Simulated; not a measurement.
**C2H3ClFNO: a relaxation**

Wanted: the relaxed geometry, from a rough start. SMILES of the start: N=C(O)C(F)Cl.

Method: UKS B3LYP-D4/cc-pVDZ.

## Step 1: Starting point

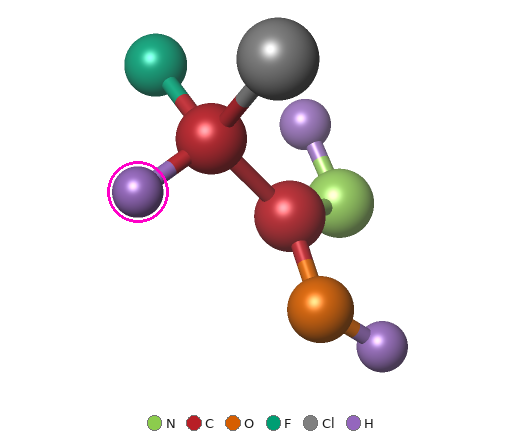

The starting structure, seen from a free direction (nitrogen green, carbon red, oxygen orange, fluorine teal, chlorine grey, hydrogen purple). Ringed: H9.

As a file:

```xyz
9

N     0.5820   -1.0501   -1.0800
C     0.2082   -0.4531    0.0258
O     0.6437   -1.0363    1.1200
C    -0.5483    0.8057    0.2118
F    -1.3237    1.0828   -0.9339
Cl    0.4572    2.1684    0.5822
H     0.1472   -0.4556   -1.8587
H     1.2485   -1.7822    0.8366
H    -1.3263    0.6741    1.0791
```

## Step 2: Relaxing end A

The input, input.yaml:

```yaml
crystal:
  periodic: [false, false, false]
  atoms:
    - { symbol: "N", position_ang: [0.582, -1.0501, -1.08] }
    - { symbol: C, position_ang: [0.2082, -0.4531, 0.0258] }
    - { symbol: O, position_ang: [0.6437, -1.0363, 1.12] }
    - { symbol: C, position_ang: [-0.5483, 0.8057, 0.2118] }
    - { symbol: F, position_ang: [-1.3237, 1.0828, -0.9339] }
    - { symbol: Cl, position_ang: [0.4572, 2.1684, 0.5822] }
    - { symbol: H, position_ang: [0.1472, -0.4556, -1.8587] }
    - { symbol: H, position_ang: [1.2485, -1.7822, 0.8366] }
    - { symbol: H, position_ang: [-1.3263, 0.6741, 1.0791] }
magnetization:
  spin_polarized: true
basis:
  gaussian: { orbitals: cc-pVDZ }
hamiltonian:
  xc: b3lyp
  dispersion: d4
relax:
  f_tol: 0.02
  max_steps: 50
```

Run with:

```sh
> dft run input.yaml --threads 2 --pin off --max-ram 3072MiB --backend cpu --events-out ev --progress --plain --runs-dir out
```

Output:

```text
Warning: RAYON_NUM_THREADS=2 ignored (pool sized by the plan → 2); use --threads N
The last accepted step is kept in <dir> (removed where the run ends without a failure and the disk answers)
Engine: dft, x86_64-unknown-linux-gnu
Functional definition: B3LYP
  parameter a0 = 0.2
  parameter ax = 0.72
  parameter ac = 0.81
  exchange = (1 - a0 - ax)*slater_x + ax*b88_x + a0*exact_x
  correlation = (1 - ac)*vwn_rpa_c + ac*lyp_c
1108 factors; integrals over basis functions are off by at most 3.3e-4 eV
mean field evaluation 1: about -20893.3822 eV, gradient 3.9e1 eV
mean field evaluation 2: about -20882.5692 eV, gradient 6.1e1 eV
mean field evaluation 4: about -20899.2573 eV, gradient 3.8e0 eV
mean field evaluation 8: about -20899.3624 eV, gradient 1.3e-1 eV
mean field evaluation 16: about -20899.3624 eV, gradient 6.0e-5 eV
mean field -20899.36242110 eV, -768.0374028789 hartree, gradient 6.0e-5 eV, S^2 0.000000; 0 other end points of the search recorded, 0 dependent functions left out
the calculation of the forces begins
reference -20899.36263707 eV, -768.0374108154 hartree; 28, 28 occupied and 75, 75 virtual orbitals, 1108 factors
relax step   1: F+E_penalty+E_count = -20899.67836143 eV  Δ(F+E_penalty+E_count) = +0.000e0 eV  max|allowed force component| = 3.562e0 eV/Å  Δτ_max = 0.0000 Å  (31 SCF iters, accepted)
these checks for a lower state are left out or cut short: starts, cluster_reference, orbital_swaps, neighbouring_geometries, increment
1108 factors; integrals over basis functions are off by at most 3.6e-4 eV
mean field -20899.72164458 eV, -768.0506040984 hartree, gradient 8.4e-6 eV, S^2 0.000000; 0 other end points of the search recorded, 0 dependent functions left out
the calculation of the forces begins
reference -20899.72186092 eV, -768.0506120485 hartree; 28, 28 occupied and 75, 75 virtual orbitals, 1108 factors
relax step   2: F+E_penalty+E_count = -20900.03931432 eV  Δ(F+E_penalty+E_count) = -3.610e-1 eV  max|allowed force component| = 1.664e0 eV/Å  Δτ_max = 0.0618 Å  (34 SCF iters, accepted)
these checks for a lower state are left out or cut short: starts, cluster_reference, orbital_swaps, neighbouring_geometries, increment
1108 factors; integrals over basis functions are off by at most 3.9e-4 eV
mean field -20899.80972861 eV, -768.0538411266 hartree, gradient 1.1e-5 eV, S^2 0.000000; 0 other end points of the search recorded, 0 dependent functions left out
the calculation of the forces begins
reference -20899.80994535 eV, -768.0538490918 hartree; 28, 28 occupied and 75, 75 virtual orbitals, 1108 factors
relax step   3: F+E_penalty+E_count = -20900.12750115 eV  Δ(F+E_penalty+E_count) = -8.819e-2 eV  max|allowed force component| = 5.523e-1 eV/Å  Δτ_max = 0.0695 Å  (33 SCF iters, accepted)
these checks for a lower state are left out or cut short: starts, cluster_reference, orbital_swaps, neighbouring_geometries, increment
1108 factors; integrals over basis functions are off by at most 3.8e-4 eV
mean field evaluation 32: about -20899.7403 eV, gradient 2.0e0 eV
mean field -20899.82668544 eV, -768.0544642785 hartree, gradient 2.3e-5 eV, S^2 0.000000; 0 other end points of the search recorded, 0 dependent functions left out
the calculation of the forces begins
reference -20899.82690233 eV, -768.0544722491 hartree; 28, 28 occupied and 75, 75 virtual orbitals, 1108 factors
relax step   4: F+E_penalty+E_count = -20900.14394522 eV  Δ(F+E_penalty+E_count) = -1.644e-2 eV  max|allowed force component| = 1.768e-1 eV/Å  Δτ_max = 0.0290 Å  (33 SCF iters, accepted)
these checks for a lower state are left out or cut short: starts, cluster_reference, orbital_swaps, neighbouring_geometries, increment
1108 factors; integrals over basis functions are off by at most 3.8e-4 eV
mean field -20899.82850489 eV, -768.0545311422 hartree, gradient 1.9e-5 eV, S^2 0.000000; 0 other end points of the search recorded, 0 dependent functions left out
the calculation of the forces begins
reference -20899.82872199 eV, -768.0545391203 hartree; 28, 28 occupied and 75, 75 virtual orbitals, 1108 factors
relax step   5: F+E_penalty+E_count = -20900.14568195 eV  Δ(F+E_penalty+E_count) = -1.737e-3 eV  max|allowed force component| = 8.456e-2 eV/Å  Δτ_max = 0.0151 Å  (34 SCF iters, accepted)
these checks for a lower state are left out or cut short: starts, cluster_reference, orbital_swaps, neighbouring_geometries, increment
1108 factors; integrals over basis functions are off by at most 3.7e-4 eV
mean field -20899.82911725 eV, -768.0545536459 hartree, gradient 1.9e-5 eV, S^2 0.000000; 0 other end points of the search recorded, 0 dependent functions left out
the calculation of the forces begins
reference -20899.82933446 eV, -768.0545616281 hartree; 28, 28 occupied and 75, 75 virtual orbitals, 1108 factors
relax step   6: F+E_penalty+E_count = -20900.14635641 eV  Δ(F+E_penalty+E_count) = -6.745e-4 eV  max|allowed force component| = 4.163e-2 eV/Å  Δτ_max = 0.0164 Å  (34 SCF iters, accepted)
these checks for a lower state are left out or cut short: starts, cluster_reference, orbital_swaps, neighbouring_geometries, increment
1108 factors; integrals over basis functions are off by at most 3.8e-4 eV
mean field -20899.82951329 eV, -768.0545682001 hartree, gradient 1.9e-5 eV, S^2 0.000000; 0 other end points of the search recorded, 0 dependent functions left out
the calculation of the forces begins
reference -20899.82973069 eV, -768.0545761896 hartree; 28, 28 occupied and 75, 75 virtual orbitals, 1108 factors
relax step   7: F+E_penalty+E_count = -20900.14674650 eV  Δ(F+E_penalty+E_count) = -3.901e-4 eV  max|allowed force component| = 2.817e-2 eV/Å  Δτ_max = 0.0196 Å  (34 SCF iters, accepted)
these checks for a lower state are left out or cut short: starts, cluster_reference, orbital_swaps, neighbouring_geometries, increment
1108 factors; integrals over basis functions are off by at most 3.7e-4 eV
mean field evaluation 64: about -20899.8299 eV, gradient 1.9e-4 eV
mean field -20899.82989368 eV, -768.0545821794 hartree, gradient 1.9e-5 eV, S^2 0.000000; 0 other end points of the search recorded, 0 dependent functions left out
the calculation of the forces begins
reference -20899.83011121 eV, -768.0545901733 hartree; 28, 28 occupied and 75, 75 virtual orbitals, 1108 factors
relax step   8: F+E_penalty+E_count = -20900.14693881 eV  Δ(F+E_penalty+E_count) = -1.923e-4 eV  max|allowed force component| = 9.522e-3 eV/Å  Δτ_max = 0.0170 Å  (33 SCF iters, accepted)
1108 factors; integrals over basis functions are off by at most 3.7e-4 eV
mean field -20899.82989368 eV, -768.0545821794 hartree, gradient 1.9e-5 eV, S^2 0.000000; 1 other end points of the search recorded, 0 dependent functions left out
the calculation of the forces begins
reference -20899.83011121 eV, -768.0545901733 hartree; 28, 28 occupied and 75, 75 virtual orbitals, 1108 factors
Total energy: -20900.14715634 eV, -768.0662413668 hartree
Atom 0 at     0.495401    -1.025808    -1.135767 Å, force     0.000829     0.004754     0.001744 eV/Å
Atom 1 at     0.250777    -0.474921    -0.022581 Å, force     0.003770     0.001969     0.000793 eV/Å
Atom 2 at     0.706493    -0.959616     1.148672 Å, force     0.008831    -0.005418    -0.001986 eV/Å
Atom 3 at    -0.585282     0.770087     0.202245 Å, force     0.001432    -0.000508    -0.004910 eV/Å
Atom 4 at    -1.229002     1.100840    -0.955805 Å, force    -0.000236    -0.000377    -0.001808 eV/Å
Atom 5 at     0.470660     2.146819     0.707199 Å, force    -0.000468    -0.005277    -0.000926 eV/Å
Atom 6 at     0.051580    -0.496930    -1.894145 Å, force    -0.002587     0.000057     0.002852 eV/Å
Atom 7 at     1.249110    -1.738256     0.927287 Å, force    -0.009522     0.005568     0.001730 eV/Å
Atom 8 at    -1.321236     0.631484     1.005796 Å, force    -0.002050    -0.000767     0.002512 eV/Å
Dipole moment:    -0.112929    -0.191168     0.142089 e Å
```

It took 49 s on 2 threads of Intel Xeon Platinum 8375C at 2.90GHz (Ice Lake), shared host; peak memory 0.34 GiB.

Step by step:

| step | energy from step 1 (eV) | largest force component (eV/Å) |
| --- | --- | --- |
| 1 | 0.0000 | 3.5618 |
| 2 | -0.3610 | 1.6637 |
| 3 | -0.4491 | 0.5523 |
| 4 | -0.4656 | 0.1768 |
| 5 | -0.4673 | 0.0846 |
| 6 | -0.4680 | 0.0416 |
| 7 | -0.4684 | 0.0282 |
| 8 | -0.4686 | 0.0095 |

Step 1 is the start.

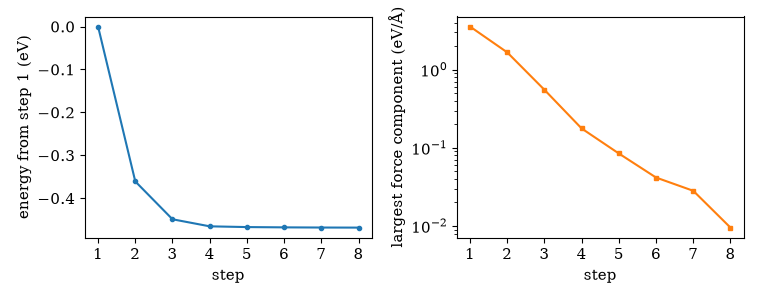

How energy and force went from step to step.

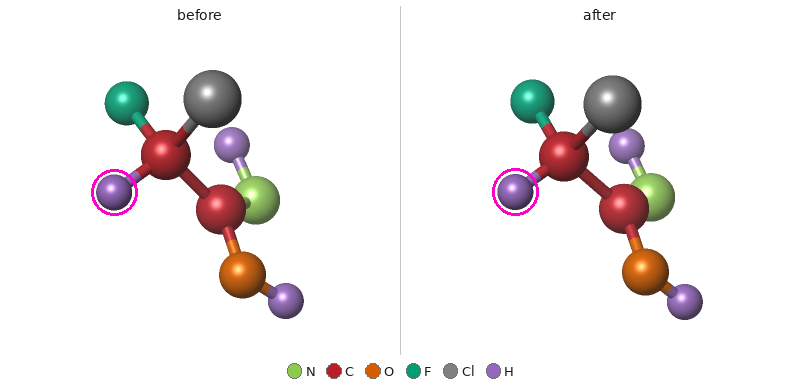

Before and after, at one scale.

After: Bond lengths: N1–C2 1.266 Å, C2–O3 1.347 Å, C2–C4 1.516 Å, C4–F5 1.366 Å, C4–Cl6 1.807 Å, N1–H7 1.026 Å, O3–H8 0.975 Å, C4–H9 1.098 Å. Angles: N1–C2–O3 122.9°, N1–C2–C4 126.5°, O3–C2–C4 110.7°, C2–N1–H7 110.0°, C2–O3–H8 106.2°, C2–C4–F5 109.5°, C2–C4–Cl6 110.2°, C2–C4–H9 112.0°, F5–C4–Cl6 109.1°, F5–C4–H9 109.6°, Cl6–C4–H9 106.5°.

## Step 3: What came out

```
quantity                    value
   end A  7 moves, 0.469 eV lower
```

In words: The relaxation gains 0.47 eV in 7 moves, with Cl6 moving most (0.13 Å); the start's largest force component was 3.6 eV/Å.
